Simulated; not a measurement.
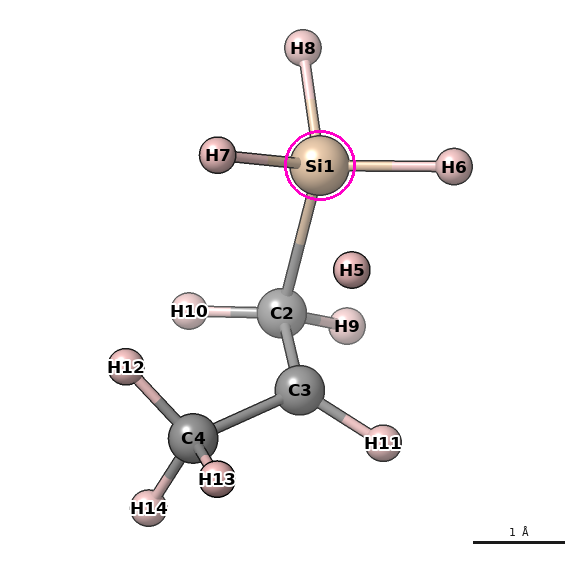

Simulated data, not a measurement (program: the program).

Orthographic view. Distant atoms are faded towards the background colour. Geometry: start.

**Which atoms are bonded to the circled atom?**

The circled atom is Si1; it is bonded to C2, H6, H7, H8.

**What is the shortest path along bonds from the circled atom to H13?**

Si1–C2–C3–C4–H13, 4 bonds; through space the two are 4.08 Å apart.

**Which atom is nearest the viewer?**

H13, 1.7 Å in front of the mean position.

**Of Si1 and H7, which is nearer the viewer?**

H7; the bond to Si1 points away from the viewer, so it looks shorter than its 1.50 Å.

Timing: the PBE0-D4/def2-SVP run behind this (14 atoms in its input) needed 2 min on 4 threads of Intel Xeon Platinum 8259CL. The host was shared, and the program was a development build.
